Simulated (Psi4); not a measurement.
## Single-point calculation, with input and output: C₈H₂₀O₄W (part 1 of 2)

- system: C₈H₂₀O₄W, multiplicity 3, SMILES CC[O][W]([O]CC)([O]CC)[O]CC
- method: B3LYP/def2-SVP, UKS, core potentials def2 (Psi4 1.11)

The geometry comes from this level: GFN2-xTB.

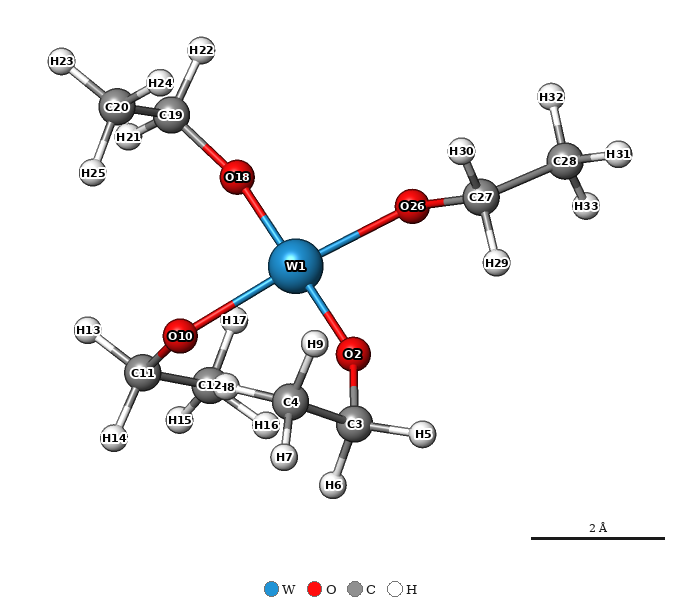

Figure 1. The input geometry (ball-and-stick view, seen at a tilt; atoms are numbered from 1 in the order of the input). Sticks mark near contacts.

Input (input.in)
```
memory 3300 mb

molecule molecule1 {
  0 3
  W     -0.009780    -0.118030    -0.143890
  O     -1.019440     1.357310    -0.119220
  C     -1.252740     2.650280     0.314930
  C     -0.683910     2.791800     1.729200
  H     -2.335940     2.867570     0.304440
  H     -0.748170     3.359100    -0.364600
  H     -0.756460     3.816530     2.085140
  H      0.364000     2.480540     1.698160
  H     -1.231090     2.132270     2.404560
  O      1.643530     1.037730     0.170060
  C      2.542840     1.197860    -0.870060
  C      1.920470     0.920820    -2.253920
  H      3.410750     0.523470    -0.729180
  H      2.927580     2.235180    -0.857940
  H      2.631970     1.146670    -3.048570
  H      1.034890     1.559200    -2.381630
  H      1.628360    -0.142240    -2.330240
  O      0.995210    -1.585760    -0.105940
  C      1.958930    -2.476330     0.321190
  C      2.355760    -2.098990     1.751660
  H      2.838260    -2.418540    -0.344390
  H      1.562340    -3.506570     0.286710
  H      3.159730    -2.730650     2.121020
  H      1.482680    -2.201720     2.399320
  H      2.673320    -1.053940     1.756430
  O     -1.633390    -1.180110    -0.630300
  C     -2.897340    -1.057420    -0.074090
  C     -3.933090    -1.876600    -0.853530
  H     -3.208020     0.008880    -0.075190
  H     -2.885980    -1.407900     0.978070
  H     -4.917920    -1.770110    -0.405310
  H     -3.647930    -2.925440    -0.848110
  H     -3.969440    -1.534850    -1.884780
  symmetry c1
}

set globals {
  basis def2-SVP
  reference uks
  puream true
  scf_type df
  dft_radial_points 25
  dft_spherical_points 50
  maxiter 100
}

energy_value, wavefunction = energy('b3lyp', return_wfn=True)
```

Command:
```bash
psi4 -i input.in -o input.out -n 1
```

The program's output
```
Psi4 1.11 release

   => Loading Basis Set <=

    Name: DEF2-SVP
    Role: ORBITAL
    Keyword: BASIS

    !!!  WARNING: ECP capability is in beta. Please check occupations closely.  !!!

         ---------------------------------------------------------
                                   SCF
                              UKS Reference
                        1 Threads,   3147 MiB Core
         ---------------------------------------------------------

  ==> Geometry <==

    Molecular point group: c1
    Full point group: C1

    Geometry (in Angstrom), charge = 0, multiplicity = 3:

       Center              X                  Y                   Z               Mass
    ------------   -----------------  -----------------  -----------------  -----------------
         W           -0.004615473915    -0.045011180515    -0.045349932826   183.950930920000
         O           -1.014275473915     1.430328819485    -0.020679932826    15.994914619570
         C           -1.247575473915     2.723298819485     0.413470067174    12.000000000000
         C           -0.678745473915     2.864818819485     1.827740067174    12.000000000000
         H           -2.330775473915     2.940588819485     0.402980067174     1.007825032230
         H           -0.743005473915     3.432118819485    -0.266059932826     1.007825032230
         H           -0.751295473915     3.889548819485     2.183680067174     1.007825032230
         H            0.369164526085     2.553558819485     1.796700067174     1.007825032230
         H           -1.225925473915     2.205288819485     2.503100067174     1.007825032230
         O            1.648694526085     1.110748819485     0.268600067174    15.994914619570
         C            2.548004526085     1.270878819485    -0.771519932826    12.000000000000
         C            1.925634526085     0.993838819485    -2.155379932826    12.000000000000
         H            3.415914526085     0.596488819485    -0.630639932826     1.007825032230
         H            2.932744526085     2.308198819485    -0.759399932826     1.007825032230
         H            2.637134526085     1.219688819485    -2.950029932826     1.007825032230
         H            1.040054526085     1.632218819485    -2.283089932826     1.007825032230
         H            1.633524526085    -0.069221180515    -2.231699932826     1.007825032230
         O            1.000374526085    -1.512741180515    -0.007399932826    15.994914619570
         C            1.964094526085    -2.403311180515     0.419730067174    12.000000000000
         C            2.360924526085    -2.025971180515     1.850200067174    12.000000000000
         H            2.843424526085    -2.345521180515    -0.245849932826     1.007825032230
         H            1.567504526085    -3.433551180515     0.385250067174     1.007825032230
         H            3.164894526085    -2.657631180515     2.219560067174     1.007825032230
         H            1.487844526085    -2.128701180515     2.497860067174     1.007825032230
         H            2.678484526085    -0.980921180515     1.854970067174     1.007825032230
         O           -1.628225473915    -1.107091180515    -0.531759932826    15.994914619570
         C           -2.892175473915    -0.984401180515     0.024450067174    12.000000000000
         C           -3.927925473915    -1.803581180515    -0.754989932826    12.000000000000
         H           -3.202855473915     0.081898819485     0.023350067174     1.007825032230
         H           -2.880815473915    -1.334881180515     1.076610067174     1.007825032230
         H           -4.912755473915    -1.697091180515    -0.306769932826     1.007825032230
         H           -3.642765473915    -2.852421180515    -0.749569932826     1.007825032230
         H           -3.964275473915    -1.461831180515    -1.786239932826     1.007825032230

  Running in c1 symmetry.

  Rotational constants: A =      0.02074  B =      0.01649  C =      0.01199 [cm^-1]
  Rotational constants: A =    621.68335  B =    494.44330  C =    359.38532 [MHz]
  Nuclear repulsion = 1015.143840471250542

  Charge       = 0
  Multiplicity = 3
  Electrons    = 114
  Nalpha       = 58
  Nbeta        = 56

  ==> Algorithm <==

  SCF Algorithm Type is DF.
  DIIS enabled.
  MOM disabled.
  Fractional occupation disabled.
  Guess Type is SAD.
  Energy threshold   = 1.00e-06
  Density threshold  = 1.00e-06
  Integral threshold = 1.00e-12

  ==> Primary Basis <==

  Basis Set: DEF2-SVP
    Blend: DEF2-SVP
    Number of shells: 144
    Number of basis functions: 300
    Number of Cartesian functions: 317
    Spherical Harmonics?: true
    Max angular momentum: 3

  Core potential: DEF2-SVP
    Number of shells: 4
    Number of ECP primitives: 10
    Number of ECP core electrons: 60
    Max angular momentum: 3

  ==> DFT Potential <==

   => LibXC <=

    Version 7.1.2

   => Composite Functional: B3LYP <=

    B3LYP Hyb-GGA Exchange-Correlation Functional

    Deriv               =              1
    GGA                 =           TRUE
    Meta                =          FALSE

    Exchange Hybrid     =           TRUE
    MP2 Hybrid          =          FALSE

   => Exchange Functionals <=

    0.0800   Slater exchange
    0.7200         Becke 88

   => Exact (HF) Exchange <=

    0.2000               HF

   => Correlation Functionals <=

    0.1900   Vosko, Wilk & Nusair (VWN5_RPA)
    0.8100   Lee, Yang & Parr

   => LibXC Density Thresholds  <==

    XC_HYB_GGA_XC_B3LYP:  1.00E-15

   => Molecular Quadrature <=

    Radial Scheme          =       TREUTLER
    Pruning Scheme         =           NONE
    Nuclear Scheme         =       TREUTLER

    Blocking Scheme        =         OCTREE
    BS radius alpha        =              1
    Pruning alpha          =              1
    Radial Points          =             25
    Spherical Points       =             50
    Total Points           =          39120
    Total Blocks           =            413
    Max Points             =            255
    Max Functions          =            256
    Weights Tolerance      =       1.00E-15

   => Loading Basis Set <=

    Name: (DEF2-SVP AUX)
    Role: JKFIT
    Keyword: DF_BASIS_SCF

  ==> Integral Setup <==

  DFHelper Memory: AOs need 0.832 GiB; user supplied 2.120 GiB.
  SCF_SUBTYPE=INCORE selected. In-core MEM_DF algorithm will be used.
  Using in-core AOs.

  ==> MemDFJK: Density-Fitted J/K Matrices <==

    J tasked:                   Yes
    K tasked:                   Yes
    wK tasked:                   No
    Memory [MiB]:              2170
    Algorithm:                 Core
    Schwarz Cutoff:           1E-12
    Mask sparsity (%):      21.3711
    Fitting Condition:        1E-10

   => Auxiliary Basis Set <=

  Basis Set: (DEF2-SVP AUX)
    Blend: DEF2-UNIVERSAL-JKFIT
    Number of shells: 465
    Number of basis functions: 1495
    Number of Cartesian functions: 1825
    Spherical Harmonics?: true
    Max angular momentum: 6

  Cached 100.0% of DFT collocation blocks in 0.185 [GiB].

  Minimum eigenvalue in the overlap matrix is 2.8261362382E-03.
  Reciprocal condition number of the overlap matrix is 4.3581182811E-04.
    Using symmetric orthogonalization.

  ==> Pre-Iterations <==

  SCF Guess: Superposition of Atomic Densities via on-the-fly atomic UHF (no occupation information).

   -------------------------
    Irrep   Nso     Nmo
   -------------------------
     A        300     300
   -------------------------
    Total     300     300
   -------------------------

  ==> Iterations <==

                           Total Energy        Delta E     RMS |[F,P]|

   @DF-UKS iter SAD:  -682.46986700312652   -6.82470e+02   0.00000e+00
   @DF-UKS iter   1:  -682.93810075482213   -4.68234e-01   5.93055e-03 DIIS/ADIIS
   @DF-UKS iter   2:  -676.14792911854465    6.79017e+00   1.34508e-02 DIIS/ADIIS
   @DF-UKS iter   3:  -684.11517683168518   -7.96725e+00   2.79494e-03 DIIS/ADIIS
   @DF-UKS iter   4:  -684.47963468011142   -3.64458e-01   7.62214e-04 DIIS/ADIIS
   @DF-UKS iter   5:  -684.49751301579533   -1.78783e-02   4.40823e-04 DIIS/ADIIS
   @DF-UKS iter   6:  -684.50418392762651   -6.67091e-03   1.13074e-04 DIIS/ADIIS
   @DF-UKS iter   7:  -684.50475847700864   -5.74549e-04   5.03037e-05 DIIS
   @DF-UKS iter   8:  -684.50489295053660   -1.34474e-04   3.13244e-05 DIIS
   @DF-UKS iter   9:  -684.50495764578659   -6.46952e-05   1.25766e-05 DIIS
   @DF-UKS iter  10:  -684.50497935639703   -2.17106e-05   6.15675e-06 DIIS
   @DF-UKS iter  11:  -684.50498617484641   -6.81845e-06   3.51609e-06 DIIS
   @DF-UKS iter  12:  -684.50498719610175   -1.02126e-06   2.12814e-06 DIIS
   @DF-UKS iter  13:  -684.50498749089752   -2.94796e-07   5.41269e-07 DIIS
  Energy and wave function converged.

  ==> Post-Iterations <==

   Electrons on quadrature grid:
      Nalpha   =   58.0070697492 ; deviation = 7.070e-03
      Nbeta    =   56.0060987835 ; deviation = 6.099e-03
      Ntotal   =  114.0131685327 ; deviation = 1.317e-02

   @Spin Contamination Metric:   6.993656749E-03
   @S^2 Expected:                2.000000000E+00
   @S^2 Observed:                2.006993657E+00
   @S   Expected:                1.000000000E+00
   @S   Observed:                1.000000000E+00

    Orbital Energies [Eh]
    ---------------------

    Alpha Occupied:

       1A    -19.155754     2A    -19.151454     3A    -19.088482
       4A    -19.085719     5A    -10.252443     6A    -10.247911
       7A    -10.219329     8A    -10.211103     9A    -10.186834
      10A    -10.182446    11A    -10.179763    12A    -10.157834
      13A     -3.025088    14A     -1.695563    15A     -1.672552
      16A     -1.665719    17A     -1.031751    18A     -0.999572
      19A     -0.953749    20A     -0.942022    21A     -0.753356
      22A     -0.736467    23A     -0.725160    24A     -0.709687
      25A     -0.645938    26A     -0.609882    27A     -0.591431
      28A     -0.575382    29A     -0.527685    30A     -0.499280
      31A     -0.487994    32A     -0.485588    33A     -0.462583
      34A     -0.456981    35A     -0.450856    36A     -0.446953
      37A     -0.440447    38A     -0.435420    39A     -0.409990
      40A     -0.400410    41A     -0.394659    42A     -0.389682
      43A     -0.385633    44A     -0.381684    45A     -0.373073
      46A     -0.372351    47A     -0.362961    48A     -0.355251
      49A     -0.344951    50A     -0.337328    51A     -0.309277
      52A     -0.306910    53A     -0.295454    54A     -0.254227
      55A     -0.249034    56A     -0.241041    57A     -0.227917
      58A     -0.175834

    Alpha Virtual:
```

Cost: the Psi4 run behind this (33 atoms in its input) took 33 s (wall time) on one thread of Intel Xeon 6975P-C (Granite Rapids). The host was shared, so the time is rough.
